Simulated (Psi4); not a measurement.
**Single-point calculation, with input and output: CH$_{3}$BClFO (charge +1) (part 1 of 2)**

CH$_{3}$BClFO, charge +1, multiplicity 2, computed with B3LYP/pcseg-3, UKS (Psi4 1.11).

The geometry is that of the parent species in another charge or spin state. The geometry comes from this level: PBE0-D4/def2-TZVP.

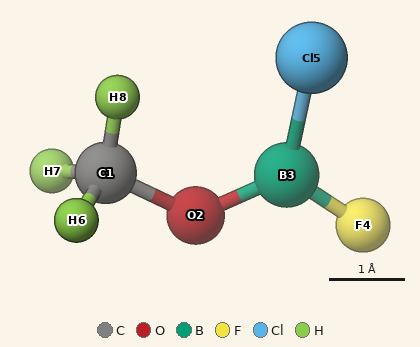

The input geometry (ball-and-stick view, seen at a tilt; atoms are numbered from 1 in the order of the input). Bond lengths as drawn: B–Cl 1.77 Å, B–F 1.32 Å, B–O 1.33 Å, C–H 1.09 Å and C–O 1.41 Å.

**The input (ch3bclfo.dat)**
```
memory 1600 MB

molecule {
  1 2
  C      0.662000    -0.415400     0.804600
  O     -0.122300    -0.654500    -0.347500
  B     -0.782400     0.264900    -1.051400
  F     -1.466600    -0.129900    -2.108800
  Cl    -0.801800     1.985600    -0.658500
  H      1.700600    -0.658800     0.576000
  H      0.308900    -1.072800     1.599700
  H      0.593700     0.623700     1.130000
  symmetry c1
}

set reference uks
set puream true
set scf_type df
set dft_radial_points 99
set dft_spherical_points 590
set maxiter 100

energy("b3lyp/pcseg-3")
```

Hardware: 1 thread of Intel Xeon @ 2.90GHz (Ice Lake), 16 GiB of memory available, shared host.

Launch command:
```bash
psi4 -n 1 ch3bclfo.dat ch3bclfo.out
```

**Log**
```
Psi4 1.11 release

   => Loading Basis Set <=

    Name: PCSEG-3
    Role: ORBITAL
    Keyword: BASIS

         ---------------------------------------------------------
                                   SCF
                              UKS Reference
                        1 Threads,   1525 MiB Core
         ---------------------------------------------------------

  ==> Geometry <==

    Molecular point group: c1
    Full point group: C1

    Geometry (in Angstrom), charge = 1, multiplicity = 2:

       Center              X                  Y                   Z               Mass
    ------------   -----------------  -----------------  -----------------  -----------------
         C            1.244357426826    -0.970768639925     1.505027165308    12.000000000000
         O            0.460057426826    -1.209868639925     0.352927165308    15.994914619570
         B           -0.200042573174    -0.290468639925    -0.350972834692    11.009305360000
         F           -0.884242573174    -0.685268639925    -1.408372834692    18.998403162730
         CL          -0.219442573174     1.430231360075     0.041927165308    34.968852682000
         H            2.282957426826    -1.214168639925     1.276427165308     1.007825032230
         H            0.891257426826    -1.628168639925     2.300127165308     1.007825032230
         H            1.176057426826     0.068331360075     1.830427165308     1.007825032230

  Running in c1 symmetry.

  Rotational constants: A =      0.16634  B =      0.11584  C =      0.06918 [cm^-1]
  Rotational constants: A =   4986.65880  B =   3472.73375  C =   2073.83589 [MHz]
  Nuclear repulsion =  212.301069255723689

  Charge       = 1
  Multiplicity = 2
  Electrons    = 47
  Nalpha       = 24
  Nbeta        = 23

  ==> Algorithm <==

  SCF Algorithm Type is DF.
  DIIS enabled.
  MOM disabled.
  Fractional occupation disabled.
  Guess Type is SAD.
  Energy threshold   = 1.00e-06
  Density threshold  = 1.00e-06
  Integral threshold = 1.00e-12

  ==> Primary Basis <==

  Basis Set: PCSEG-3
    Blend: PCSEG-3
    Number of shells: 115
    Number of basis functions: 403
    Number of Cartesian functions: 498
    Spherical Harmonics?: true
    Max angular momentum: 4

  ==> DFT Potential <==

   => LibXC <=

    Version 7.1.2

   => Composite Functional: B3LYP <=

    B3LYP Hyb-GGA Exchange-Correlation Functional

    Deriv               =              1
    GGA                 =           TRUE
    Meta                =          FALSE

    Exchange Hybrid     =           TRUE
    MP2 Hybrid          =          FALSE

   => Exchange Functionals <=

    0.0800   Slater exchange
    0.7200         Becke 88

   => Exact (HF) Exchange <=

    0.2000               HF

   => Correlation Functionals <=

    0.1900   Vosko, Wilk & Nusair (VWN5_RPA)
    0.8100   Lee, Yang & Parr

   => LibXC Density Thresholds  <==

    XC_HYB_GGA_XC_B3LYP:  1.00E-15

   => Molecular Quadrature <=

    Radial Scheme          =       TREUTLER
    Pruning Scheme         =           NONE
    Nuclear Scheme         =       TREUTLER

    Blocking Scheme        =         OCTREE
    BS radius alpha        =              1
    Pruning alpha          =              1
    Radial Points          =             99
    Spherical Points       =            590
    Total Points           =         446536
    Total Blocks           =           3223
    Max Points             =            256
    Max Functions          =            369
    Weights Tolerance      =       1.00E-15

   => Loading Basis Set <=

    Name: (PCSEG-3 AUX)
    Role: JKFIT
    Keyword: DF_BASIS_SCF

  ==> Integral Setup <==

  DFHelper Memory: AOs need 0.576 GiB; user supplied 0.576 GiB.
  SCF_SUBTYPE=INCORE selected. In-core MEM_DF algorithm will be used.
  Using in-core AOs.

  ==> MemDFJK: Density-Fitted J/K Matrices <==

    J tasked:                   Yes
    K tasked:                   Yes
    wK tasked:                   No
    Memory [MiB]:               589
    Algorithm:                 Core
    Schwarz Cutoff:           1E-12
    Mask sparsity (%):       8.1289
    Fitting Condition:        1E-10

   => Auxiliary Basis Set <=

  Basis Set: (PCSEG-3 AUX)
    Blend: DEF2-UNIVERSAL-JKFIT
    Number of shells: 156
    Number of basis functions: 486
    Number of Cartesian functions: 579
    Spherical Harmonics?: true
    Max angular momentum: 4

  Cached 14.3% of DFT collocation blocks in 0.496 [GiB].

  Minimum eigenvalue in the overlap matrix is 7.3838659605E-05.
  Reciprocal condition number of the overlap matrix is 6.8745125135E-06.
    Using symmetric orthogonalization.

  ==> Pre-Iterations <==

  SCF Guess: Superposition of Atomic Densities via on-the-fly atomic UHF (no occupation information).

   -------------------------
    Irrep   Nso     Nmo
   -------------------------
     A        403     403
   -------------------------
    Total     403     403
   -------------------------

  ==> Iterations <==

                           Total Energy        Delta E     RMS |[F,P]|

   @DF-UKS iter SAD:  -699.72593644930657   -6.99726e+02   0.00000e+00
   @DF-UKS iter   1:  -699.56983061133678    1.56106e-01   2.17527e-03 DIIS/ADIIS
   @DF-UKS iter   2:  -698.12746755521789    1.44236e+00   4.87145e-03 DIIS/ADIIS
   @DF-UKS iter   3:  -699.84649747279502   -1.71903e+00   9.19818e-04 DIIS/ADIIS
   @DF-UKS iter   4:  -699.77716757015332    6.93299e-02   1.30545e-03 DIIS/ADIIS
   @DF-UKS iter   5:  -699.91007288210176   -1.32905e-01   2.54692e-04 DIIS/ADIIS
   @DF-UKS iter   6:  -699.89661845633429    1.34544e-02   4.72178e-04 DIIS/ADIIS
   @DF-UKS iter   7:  -699.91368471453359   -1.70663e-02   2.44776e-04 DIIS/ADIIS
   @DF-UKS iter   8:  -699.91621076492061   -2.52605e-03   1.80796e-04 DIIS/ADIIS
   @DF-UKS iter   9:  -699.91912376342862   -2.91300e-03   9.66860e-05 DIIS
   @DF-UKS iter  10:  -699.92006832365939   -9.44560e-04   6.60548e-05 DIIS
   @DF-UKS iter  11:  -699.92083859773106   -7.70274e-04   3.66343e-05 DIIS
   @DF-UKS iter  12:  -699.92159261343875   -7.54016e-04   1.41351e-05 DIIS
   @DF-UKS iter  13:  -699.92147852679420    1.14087e-04   5.06517e-05 DIIS
   @DF-UKS iter  14:  -699.92198291001012   -5.04383e-04   8.83247e-06 DIIS
   @DF-UKS iter  15:  -699.92197270021700    1.02098e-05   3.71712e-05 DIIS
   @DF-UKS iter  16:  -699.92214663617267   -1.73936e-04   2.65910e-05 DIIS
   @DF-UKS iter  17:  -699.92225476635258   -1.08130e-04   8.00712e-06 DIIS
   @DF-UKS iter  18:  -699.92227513895727   -2.03726e-05   9.21405e-06 DIIS
   @DF-UKS iter  19:  -699.92228884788688   -1.37089e-05   1.68370e-06 DIIS
   @DF-UKS iter  20:  -699.92228861280751    2.35079e-07   2.10245e-06 DIIS
   @DF-UKS iter  21:  -699.92228910403617   -4.91229e-07   6.37708e-07 DIIS
  Energy and wave function converged.

  ==> Post-Iterations <==

   Electrons on quadrature grid:
      Nalpha   =   23.9999998347 ; deviation = -1.653e-07
      Nbeta    =   22.9999997907 ; deviation = -2.093e-07
      Ntotal   =   46.9999996254 ; deviation = -3.746e-07

   @Spin Contamination Metric:   9.849300457E-03
   @S^2 Expected:                7.500000000E-01
   @S^2 Observed:                7.598493005E-01
   @S   Expected:                5.000000000E-01
   @S   Observed:                5.000000000E-01

    Orbital Energies [Eh]
    ---------------------

    Alpha Occupied:

       1A   -101.794065     2A    -24.904088     3A    -19.491156
       4A    -10.486521     5A     -9.737552     6A     -7.498873
       7A     -7.494319     8A     -7.488095     9A     -7.113529
      10A     -1.436152    11A     -1.368550    12A     -1.111215
      13A     -0.988156    14A     -0.820649    15A     -0.770673
      16A     -0.765670    17A     -0.756750    18A     -0.689400
      19A     -0.680577    20A     -0.639669    21A     -0.624066
      22A     -0.617089    23A     -0.613335    24A     -0.582771

    Alpha Virtual:

      25A     -0.231067    26A     -0.186121    27A     -0.153049
      28A     -0.143391    29A     -0.120277    30A     -0.113262
      31A     -0.098768    32A     -0.096730    33A     -0.086672
      34A     -0.073770    35A     -0.068470    36A     -0.043197
      37A     -0.037906    38A     -0.027318    39A      0.002912
      40A      0.004807    41A      0.026486    42A      0.038961
      43A      0.048948    44A      0.055785    45A      0.059326
      46A      0.086309    47A      0.091867    48A      0.097413
      49A      0.098896    50A      0.101593    51A      0.117657
      52A      0.119407    53A      0.143428    54A      0.150067
      55A      0.164185    56A      0.171366    57A      0.200229
      58A      0.209216    59A      0.215489    60A      0.229441
      61A      0.244765    62A      0.277027    63A      0.314199
      64A      0.319728    65A      0.335990    66A      0.340796
      67A      0.349729    68A      0.369166    69A      0.382658
      70A      0.403350    71A      0.406242    72A      0.449290
      73A      0.474162    74A      0.477456    75A      0.494505
      76A      0.498458    77A      0.539393    78A      0.543708
      79A      0.555303    80A      0.583045    81A      0.602247
      82A      0.615775    83A      0.637634    84A      0.653466
      85A      0.674813    86A      0.708445    87A      0.713989
      88A      0.734741    89A      0.757798    90A      0.801297
      91A      0.821834    92A      0.851763    93A      0.855599
      94A      0.875357    95A      0.879743    96A      0.901266
      97A      0.904373    98A      0.936335    99A      0.946417
     100A      0.964073   101A      0.968947   102A      0.972437
     103A      1.015987   104A      1.023898   105A      1.041881
     106A      1.076983   107A      1.105408   108A      1.155912
     109A      1.158831   110A      1.176438   111A      1.184893
     112A      1.233991   113A      1.246988   114A      1.253137
     115A      1.273176   116A      1.293187   117A      1.308914
     118A      1.327502   119A      1.339655   120A      1.345133
     121A      1.358706   122A      1.373747   123A      1.412413
     124A      1.456917   125A      1.462577   126A      1.487101
     127A      1.500417   128A      1.511356   129A      1.580334
     130A      1.605061   131A      1.640632   132A      1.652654
     133A      1.698205   134A      1.751152   135A      1.783167
     136A      1.803975   137A      1.815656   138A      1.831956
     139A      1.867885   140A      1.910043   141A      1.918313
     142A      1.925125   143A      1.946600   144A      1.980973
     145A      1.996482   146A      2.024444   147A      2.034526
     148A      2.074888   149A      2.081402   150A      2.128231
     151A      2.180540   152A      2.192795   153A      2.217801
     154A      2.231984   155A      2.245605   156A      2.294226
     157A      2.342705   158A      2.375973   159A      2.401111
     160A      2.454564   161A      2.468237   162A      2.480672
     163A      2.509674   164A      2.547061   165A      2.577399
     166A      2.629186   167A      2.666800   168A      2.747992
     169A      2.779419   170A      2.803888   171A      2.839181
     172A      2.880975   173A      2.893327   174A      2.982250
     175A      2.990731   176A      3.006753   177A      3.054564
     178A      3.070402   179A      3.138536   180A      3.188179
     181A      3.210240   182A      3.278656   183A      3.293043
     184A      3.303553   185A      3.339643   186A      3.348556
     187A      3.354448   188A      3.363915   189A      3.379834
     190A      3.407696   191A      3.435413   192A      3.438259
     193A      3.450699   194A      3.455583   195A      3.479337
     196A      3.508811   197A      3.514178   198A      3.538583
     199A      3.551646   200A      3.561341   201A      3.580607
     202A      3.631163   203A      3.647379   204A      3.660981
     205A      3.699400   206A      3.714862   207A      3.732443
     208A      3.761162   209A      3.802751   210A      3.901916
     211A      3.940472   212A      3.996275   213A      4.029038
     214A      4.099649   215A      4.149352   216A      4.165714
     217A      4.184651   218A      4.195008   219A      4.260967
     220A      4.298871   221A      4.381278   222A      4.480999
     223A      4.489651   224A      4.606329   225A      4.646587
     226A      4.679205   227A      4.699717   228A      4.729919
     229A      4.758327   230A      4.801269   231A      4.810693
     232A      4.855057   233A      4.884506   234A      4.898476
     235A      4.947787   236A      4.983322   237A      5.054148
     238A      5.128650   239A      5.202943   240A      5.226686
     241A      5.272659   242A      5.319026   243A      5.440474
     244A      5.461327   245A      5.463756   246A      5.506448
     247A      5.546222   248A      5.560017   249A      5.567605
     250A      5.592331   251A      5.717156   252A      5.723670
     253A      5.791194   254A      5.806062   255A      5.942037
     256A      5.978712   257A      6.041964   258A      6.050731
     259A      6.082909   260A      6.114565   261A      6.194045
     262A      6.217192   263A      6.289221   264A      6.363654
     265A      6.404071   266A      6.458058   267A      6.490259
     268A      6.586172   269A      6.650896   270A      6.686621
     271A      6.692852   272A      6.769550   273A      6.892690
     274A      6.905805   275A      6.927913   276A      6.969719
     277A      6.986792   278A      7.023187   279A      7.083553
     280A      7.092012   281A      7.104276   282A      7.181080
     283A      7.197749   284A      7.268227   285A      7.343541
```

The Psi4 run behind this (8 atoms in its input) took 4.5 min on one thread of Intel Xeon Platinum 8375C (Ice Lake). The machine was shared, so the time is rough.
